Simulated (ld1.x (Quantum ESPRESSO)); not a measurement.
# Pseudopotential generation for hafnium: TM, PBE, part 2 of 2

Aim: build the potential from the settings below, then test how well it stands in for the atom: other configurations, scattering, ghost states and the plane-wave cutoff that it needs.

ld1.x (Quantum ESPRESSO) 7.5; PBE, scalar-relativistic. Earlier steps stand in the parts before.

### 3 Testing the new file in other configurations

The input, Hf.test.in:

```
 &input
   title='Hf', zed=72., rel=1, dft='PBE', iswitch=2,
   config='[Xe] 4f14 5d2 6s0 6p0'
 /
 &test
   file_pseudo='Hf.UPF', nconf=8,
   configts(1)='5d2 6s0 6p0',
   configts(2)='5d2 6s2 6p0',
   configts(3)='5d2 6s1 6p0',
   configts(4)='5d1 6s0 6p0',
   configts(5)='5d2 6s0 6p1',
   configts(6)='5d2 6s1.5 6p0',
   configts(7)='5d1 6s2 6p0',
   configts(8)='5d2 6s1 6p1'
 /
```

Run with:

```sh
ld1.x < Hf.test.in > Hf.test.out
```

Hf.test.out, the pseudopotential blocks, each with the warnings that came before it:

```text
     Warning: n=1, l=0 expected 0 nodes, found 1
     ---------------------- Testing the pseudopotential ----------------------

     Hf
     scalar relativistic calculation

     atomic number is 72.00   valence charge is  4.00
     dft =PBE   lsd =0 sic =0 latt =0  beta=0.20 tr2=1.0E-14
     mesh =1271 r(mesh) =  99.31870 xmin = -7.00 dx = 0.01250

     n l     nl             e AE (Ry)        e PS (Ry)    De AE-PS (Ry)
     3 2     5D   1( 2.00)       -1.22774       -1.22774       -0.00000
     1 0     6S   1( 0.00)       -1.28626       -1.28626        0.00000
     2 1     6P   1( 0.00)       -0.88327       -0.88327       -0.00000

     eps = 2.7E-18  iter =  4

     Etot =  -30154.814543 Ry,  -15077.407272 Ha, -410277.152854 eV
     Etotps =    -7.490429 Ry,      -3.745214 Ha,    -101.912474 eV

     Ekin =       5.607359 Ry,       2.803679 Ha,      76.292002 eV
     Encl =      -7.966552 Ry,      -3.983276 Ha,    -108.390464 eV
     Ehrt =       1.712604 Ry,       0.856302 Ha,      23.301161 eV
     Ecxc =      -5.022805 Ry,      -2.511403 Ha,     -68.338750 eV
     (Ecc =      -3.412987 Ry,      -1.706494 Ha,     -46.436057 eV)
     Epseu=      -1.821033 Ry,      -0.910517 Ha,     -24.776423 eV

     ---------------------- End of pseudopotential test ----------------------

     BEWARE! Errors in PS-KS equations
     Warning: n=2, l=1 expected 0 nodes, found 2
     Warning: n=3, l=2 expected 0 nodes, found 1
     ---------------------- Testing the pseudopotential ----------------------

     Hf
     scalar relativistic calculation

     atomic number is 72.00   valence charge is  4.00
     dft =PBE   lsd =0 sic =0 latt =0  beta=0.20 tr2=1.0E-14
     mesh =1271 r(mesh) =  99.31870 xmin = -7.00 dx = 0.01250

     n l     nl             e AE (Ry)        e PS (Ry)    De AE-PS (Ry)
     3 2     5D   1( 2.00)       -0.19761       -0.32109        0.12348  !
     1 0     6S   1( 2.00)       -0.37544       -0.37544        0.00000
     2 1     6P   1( 0.00)       -0.10262       -0.10262        0.00000

     eps = 9.5E-18  iter = 14

     Etot =  -30156.442974 Ry,  -15078.221487 Ha, -410299.308784 eV
     Etotps =    -4.806056 Ry,      -2.403028 Ha,     -65.389729 eV
     dEtot_ae =      -1.628431 Ry
     dEtot_ps =       2.684372 Ry,   Delta E=      -4.312803 Ry

     Ekin =      -1.393069 Ry,      -0.696535 Ha,     -18.953672 eV
     Encl =       0.000000 Ry,       0.000000 Ha,       0.000000 eV
     Ehrt =       0.000000 Ry,       0.000000 Ha,       0.000000 eV
     Ecxc =      -3.412987 Ry,      -1.706494 Ha,     -46.436057 eV
     (Ecc =      -3.412987 Ry,      -1.706494 Ha,     -46.436057 eV)

     ---------------------- End of pseudopotential test ----------------------

     BEWARE! Errors in PS-KS equations
     ---------------------- Testing the pseudopotential ----------------------

     Hf
     scalar relativistic calculation

     atomic number is 72.00   valence charge is  4.00
     dft =PBE   lsd =0 sic =0 latt =0  beta=0.20 tr2=1.0E-14
     mesh =1271 r(mesh) =  99.31870 xmin = -7.00 dx = 0.01250

     n l     nl             e AE (Ry)        e PS (Ry)    De AE-PS (Ry)
     3 2     5D   1( 2.00)       -0.67663       -1.22774        0.55110  !
     1 0     6S   1( 1.00)       -0.80664       -0.80664        0.00000
     2 1     6P   1( 0.00)       -0.46737       -0.60759        0.14021  !

     eps = 4.5E-15  iter = 23

     Etot =  -30155.856735 Ry,  -15077.928367 Ha, -410291.332596 eV
     Etotps =    -8.297066 Ry,      -4.148533 Ha,    -112.887333 eV
     dEtot_ae =      -1.042192 Ry
     dEtot_ps =      -0.806637 Ry,   Delta E=      -0.235555 Ry

     Ekin =       4.800722 Ry,       2.400361 Ha,      65.317144 eV
     Encl =      -7.966552 Ry,      -3.983276 Ha,    -108.390465 eV
     Ehrt =       1.712604 Ry,       0.856302 Ha,      23.301161 eV
     Ecxc =      -5.022806 Ry,      -2.511403 Ha,     -68.338750 eV
     (Ecc =      -3.412987 Ry,      -1.706494 Ha,     -46.436057 eV)
     Epseu=      -1.821034 Ry,      -0.910517 Ha,     -24.776423 eV

     ---------------------- End of pseudopotential test ----------------------

     ---------------------- Testing the pseudopotential ----------------------

     Hf
     scalar relativistic calculation

     atomic number is 72.00   valence charge is  4.00
     dft =PBE   lsd =0 sic =0 latt =0  beta=0.20 tr2=1.0E-14
     mesh =1271 r(mesh) =  99.31870 xmin = -7.00 dx = 0.01250

     n l     nl             e AE (Ry)        e PS (Ry)    De AE-PS (Ry)
     3 2     5D   1( 1.00)       -1.99375       -2.02132        0.02757  !
     1 0     6S   1( 0.00)       -1.90796       -1.90796        0.00000
     2 1     6P   1( 0.00)       -1.41859       -1.42623        0.00764  !

     eps = 2.7E-15  iter =  5

     Etot =  -30153.212710 Ry,  -15076.606355 Ha, -410255.358810 eV
     Etotps =    -5.876106 Ry,      -2.938053 Ha,     -79.948493 eV
     dEtot_ae =       1.601833 Ry
     dEtot_ps =       1.614323 Ry,   Delta E=      -0.012490 Ry

     Ekin =       3.232744 Ry,       1.616372 Ha,      43.983728 eV
     Encl =      -4.218471 Ry,      -2.109236 Ha,     -57.395223 eV
     Ehrt =       0.468218 Ry,       0.234109 Ha,       6.370426 eV
     Ecxc =      -4.270718 Ry,      -2.135359 Ha,     -58.106074 eV
     (Ecc =      -3.412987 Ry,      -1.706494 Ha,     -46.436057 eV)
     Epseu=      -1.087879 Ry,      -0.543940 Ha,     -14.801352 eV

     ---------------------- End of pseudopotential test ----------------------

     ---------------------- Testing the pseudopotential ----------------------

     Hf
     scalar relativistic calculation

     atomic number is 72.00   valence charge is  4.00
     dft =PBE   lsd =0 sic =0 latt =0  beta=0.20 tr2=1.0E-14
     mesh =1271 r(mesh) =  99.31870 xmin = -7.00 dx = 0.01250

     n l     nl             e AE (Ry)        e PS (Ry)    De AE-PS (Ry)
     3 2     5D   1( 2.00)       -0.76073       -0.76383        0.00310
     1 0     6S   1( 0.00)       -0.86782       -0.86782        0.00000
     2 1     6P   1( 1.00)       -0.51939       -0.51976        0.00037

     eps = 1.0E-15  iter =  6

     Etot =  -30155.512868 Ry,  -15077.756434 Ha, -410286.654047 eV
     Etotps =    -8.189107 Ry,      -4.094553 Ha,    -111.418471 eV
     dEtot_ae =      -0.698325 Ry
     dEtot_ps =      -0.698678 Ry,   Delta E=       0.000353 Ry

     Ekin =       5.634789 Ry,       2.817395 Ha,      76.665217 eV
     Encl =      -9.900503 Ry,      -4.950251 Ha,    -134.703204 eV
     Ehrt =       2.891365 Ry,       1.445683 Ha,      39.339030 eV
     Ecxc =      -5.271840 Ry,      -2.635920 Ha,     -71.727044 eV
     (Ecc =      -3.412987 Ry,      -1.706494 Ha,     -46.436057 eV)
     Epseu=      -1.542918 Ry,      -0.771459 Ha,     -20.992470 eV

     ---------------------- End of pseudopotential test ----------------------

     BEWARE! Errors in PS-KS equations
     ---------------------- Testing the pseudopotential ----------------------

     Hf
     scalar relativistic calculation

     atomic number is 72.00   valence charge is  4.00
     dft =PBE   lsd =0 sic =0 latt =0  beta=0.20 tr2=1.0E-14
     mesh =1271 r(mesh) =  99.31870 xmin = -7.00 dx = 0.01250

     n l     nl             e AE (Ry)        e PS (Ry)    De AE-PS (Ry)
     3 2     5D   1( 2.00)       -0.42688       -0.54497        0.11809  !
     1 0     6S   1( 1.50)       -0.58420       -0.58420        0.00000
     2 1     6P   1( 0.00)       -0.27724       -0.27724        0.00000

     eps = 3.6E-27  iter =  6

     Etot =  -30156.203808 Ry,  -15078.101904 Ha, -410296.054760 eV
     Etotps =    -5.379226 Ry,      -2.689613 Ha,     -73.188104 eV
     dEtot_ae =      -1.389264 Ry
     dEtot_ps =       2.111202 Ry,   Delta E=      -3.500467 Ry

     Ekin =      -1.966239 Ry,      -0.983120 Ha,     -26.752047 eV
     Encl =       0.000000 Ry,       0.000000 Ha,       0.000000 eV
     Ehrt =       0.000000 Ry,       0.000000 Ha,       0.000000 eV
     Ecxc =      -3.412987 Ry,      -1.706494 Ha,     -46.436057 eV
     (Ecc =      -3.412987 Ry,      -1.706494 Ha,     -46.436057 eV)

     ---------------------- End of pseudopotential test ----------------------

     BEWARE! Errors in PS-KS equations
     ---------------------- Testing the pseudopotential ----------------------

     Hf
     scalar relativistic calculation

     atomic number is 72.00   valence charge is  4.00
     dft =PBE   lsd =0 sic =0 latt =0  beta=0.20 tr2=1.0E-14
     mesh =1271 r(mesh) =  99.31870 xmin = -7.00 dx = 0.01250

     n l     nl             e AE (Ry)        e PS (Ry)    De AE-PS (Ry)
     3 2     5D   1( 1.00)       -0.78464       -1.02730        0.24266  !
     1 0     6S   1( 2.00)       -0.87102       -0.87102        0.00000
     2 1     6P   1( 0.00)       -0.50801       -0.50801        0.00000

     eps = 3.5E-29  iter =  6

     Etot =  -30155.965354 Ry,  -15077.982677 Ha, -410292.810440 eV
     Etotps =    -6.182331 Ry,      -3.091165 Ha,     -84.114895 eV
     dEtot_ae =      -1.150811 Ry
     dEtot_ps =       1.308098 Ry,   Delta E=      -2.458909 Ry

     Ekin =      -2.769344 Ry,      -1.384672 Ha,     -37.678838 eV
     Encl =       0.000000 Ry,       0.000000 Ha,       0.000000 eV
     Ehrt =       0.000000 Ry,       0.000000 Ha,       0.000000 eV
     Ecxc =      -3.412987 Ry,      -1.706494 Ha,     -46.436057 eV
     (Ecc =      -3.412987 Ry,      -1.706494 Ha,     -46.436057 eV)

     ---------------------- End of pseudopotential test ----------------------

     BEWARE! Errors in PS-KS equations
     ---------------------- Testing the pseudopotential ----------------------

     Hf
     scalar relativistic calculation

     atomic number is 72.00   valence charge is  4.00
     dft =PBE   lsd =0 sic =0 latt =0  beta=0.20 tr2=1.0E-14
     mesh =1271 r(mesh) =  99.31870 xmin = -7.00 dx = 0.01250

     n l     nl             e AE (Ry)        e PS (Ry)    De AE-PS (Ry)
     3 2     5D   1( 2.00)       -0.28503       -0.76383        0.47880  !
     1 0     6S   1( 1.00)       -0.44109       -0.44109        0.00000
     2 1     6P   1( 1.00)       -0.15157       -0.51976        0.36819  !

     eps = 5.1E-15  iter = 24

     Etot =  -30156.161789 Ry,  -15078.080895 Ha, -410295.483069 eV
     Etotps =    -8.630198 Ry,      -4.315099 Ha,    -117.419827 eV
     dEtot_ae =      -1.347246 Ry
     dEtot_ps =      -1.139769 Ry,   Delta E=      -0.207477 Ry

     Ekin =       5.193698 Ry,       2.596849 Ha,      70.663861 eV
     Encl =      -9.900503 Ry,      -4.950251 Ha,    -134.703203 eV
     Ehrt =       2.891365 Ry,       1.445683 Ha,      39.339030 eV
     Ecxc =      -5.271840 Ry,      -2.635920 Ha,     -71.727044 eV
     (Ecc =      -3.412987 Ry,      -1.706494 Ha,     -46.436057 eV)
     Epseu=      -1.542918 Ry,      -0.771459 Ha,     -20.992470 eV

     ---------------------- End of pseudopotential test ----------------------
```

5 tests gave no usable energy difference (5d2 6s2 6p0; 5d2 6s1 6p0; 5d2 6s1.5 6p0; 5d1 6s2 6p0; others).

The tests as a table, with energies relative to 5d2 6s0 6p0.

| valence configuration | charge | ΔE all-electron (eV) | error AE − PS (meV) |
| --- | --- | --- | --- |
| 5d1 6s0 6p0 | +3 | 21.794 | -170 |
| 5d2 6s0 6p1 | +1 | -9.501 | +4.8 |

### 4 Scattering by logarithmic derivatives

Taken from the files of the generation run. The phase is arctan(r·u′/u) with u = r·R, unwrapped, with energies in Ry. A pole is an energy at which the radial function vanishes at the test radius. The pseudo phase is shifted by a multiple of π to meet the all-electron one at the reference energy. Levels narrower than the energy grid can be missing from the poles. The last column is the largest difference on the grid between −1 and +1 Ry.

| channel | radius (bohr) | reference (Ry) | poles AE | poles PS | window around the reference with phases within 0.05 rad (Ry) | largest difference near zero (rad) |
| --- | --- | --- | --- | --- | --- | --- |
| s | 3.25 | -1.29 | -0.18 | -0.18, 2.81 | below 1.5 | 0.005 |
| p | 3.25 | -0.88 | 0.96 | 0.19, 2.10 | below -0.4 | 2.739 |
| d | 3.25 | -1.23 | -0.95, 3.03 | -0.95, 3.27 | below 0.4 | 0.209 |

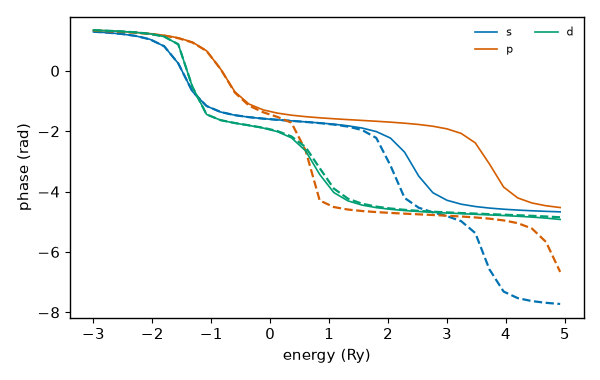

All-electron (solid) and pseudo (dashed) phases against energy.

### 5 Cutoff and ghost test in a Bessel basis

A separate test, outside the generator: the pseudo-atom's Hamiltonian at the reference potential is diagonalised in spherical Bessel functions j_l(qr) that vanish at 20 bohr, with q² up to the cutoff.

All-electron valence levels (Ry): 6s -1.2863, 6p -0.8833, 5d -1.2277. The lowest levels of each channel (Ry) by cutoff; the last column sums, over occupied levels, occupation times the distance from the level at 400 Ry. A positive value at high cutoff is not a bound level.

```tsv
cutoff (Ry)	s #1	s #2	p #1	d #1	f #1	Σ f·Δε (mRy)
8	-3.9984	-1.2091	-0.8819	-1.0111	-0.3182	433.2
10	-3.9992	-1.2135	-0.8824	-1.0803	-0.3184	294.8
12	-4.0090	-1.2137	-0.8830	-1.1373	-0.3185	180.9
15	-4.0411	-1.2153	-0.8831	-1.1783	-0.3185	99.0
18	-4.1413	-1.2240	-0.8831	-1.2119	-0.3185	31.6
21	-4.2406	-1.2337	-0.8832	-1.2215	-0.3185	12.4
25	-4.3559	-1.2452	-0.8833	-1.2257	-0.3185	4.1
30	-4.5221	-1.2616	-0.8833	-1.2275	-0.3185	0.5
35	-4.6328	-1.2723	-0.8833	-1.2277	-0.3185	0.1
40	-4.6769	-1.2765	-0.8833	-1.2277	-0.3185	0.1
400	-4.7872	-1.2863	-0.8833	-1.2277	-0.3185	0.0
```

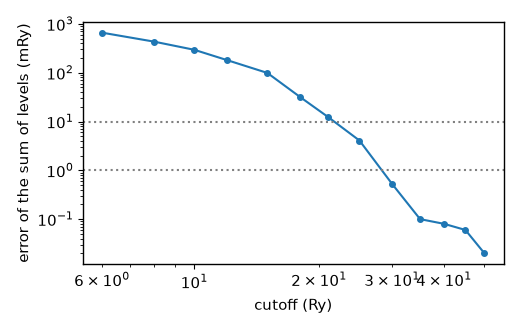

Occupation-weighted error of the valence levels against the cutoff; the dotted lines mark 10 and 1 mRy.

The sum stays within 10 mRy from 25 Ry and within 1 mRy from 30 Ry. The sum leaves out empty levels, which can need more. Ghost test: ghost state, bound below the all-electron valence or empty levels of the same l: s at -65.1 eV.

### 6 Summary of results

What follows sums up all 2 parts.

| quantity | value |
| --- | --- |
| cutoffs for 10 and 1 mRy, occupied levels | 25 Ry and 30 Ry |
| bound ghosts | s at -65.13 eV |
| largest test error (AE − PS) | -170 meV, for 5d1 6s0 6p0 (5 tests unsolved) |
| largest phase difference near zero energy, channels read | 2.739 rad |

In words: It has a bound ghost (s), a state that the atom doesn't have, and that rules the file out. The worst unpolarised test, 5d1 6s0 6p0, is off by 170 meV on 21.8 eV; by total energies transferability rates as poor. Of the tests 5 gave no usable energy difference, which is a warning in itself. It counts as soft on the atom at that tolerance, with 25 Ry needed at the looser tolerance. That counts occupied waves only; other projectors can need more. Near zero energy the largest phase difference among the channels read is 2.74 rad, in the p channel. The pseudo curves have a pole with no partner nearby in the atom's: p at 0.19 Ry. At positive energy that is a spurious or a displaced resonance. These are tests on the free atom; a crystal test is still owed.

The run behind this took 3.3 s of wall time on one thread of AMD EPYC 9R14. The machine was shared, so the time is rough.
